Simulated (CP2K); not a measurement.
# C 1s spectrum of hydroxyacetonitrile

The C K edge of one free molecule of hydroxyacetonitrile (C₂H₃NO), computed by linear-response time-dependent DFT in CP2K (PBE with 45 % exact exchange, aug-cc-pVDZ basis) at a relaxed geometry; the core level is corrected by the GW2X method. Each line is drawn as a Gaussian of 0.6 eV full width. Dashed lines mark the ionisation thresholds.

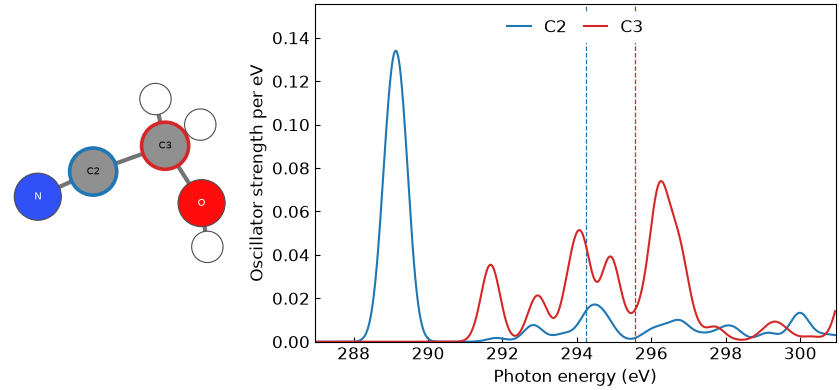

The first maxima lie at 289.1 eV for C2 (bonded to C and N) and 291.7 eV for C3 (bonded to C, O and two H). The level of C3 is the deepest: its ionisation energy, 295.6 eV, exceeds that of C2 by 1.3 eV. Against measured spectra such C 1s lines come out up to 2.5 eV too high, by how much varies from molecule to molecule. Vibrations aren't included. Above the threshold the continuum is cut into single lines by the finite basis, so their positions mean little.

Cost of the run (CP2K, core-level spectrum, PBEh(45%), all-electron, C2H3NO, 7 atoms, basis aug-cc-pVDZ): 17 s of wall time on 2 threads of Arm Neoverse V1, shared host.
